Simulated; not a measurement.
# Work function of 1T-TiTe₂ bilayer

1T-TiTe₂ bilayer between vacuum on both sides (PBE-D3(BJ), 12 × 12 k-points in the plane). The curve is the electrostatic potential energy of an electron, averaged over planes parallel to the surface; zero is the Fermi level.

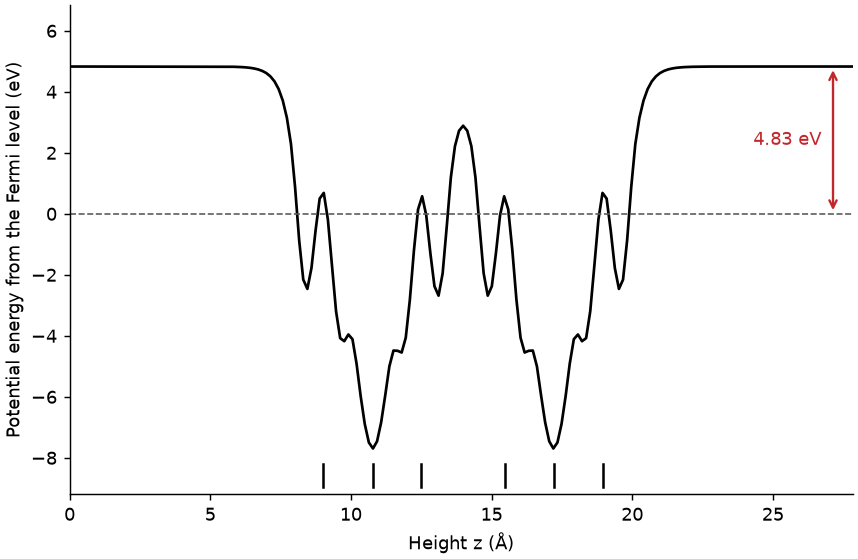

Away from the layers the potential is flat, and its height above the Fermi level is the work function: 4.83 eV on both faces. The ticks at the foot mark the six atomic layers, 10.0 Å from the first to the last. Near the atoms the curve depends on how their cores are smoothed; only its flat parts count here.

Unless a measurement is named, the values are calculated.

Run time: 21 s on 4 threads of Intel Xeon Platinum 8488C (Sapphire Rapids), shared host (SCF, bands and DOS, PBE-D3(BJ), TiTe2, 6 atoms, k-mesh 12×12×1, cutoff 420 eV).
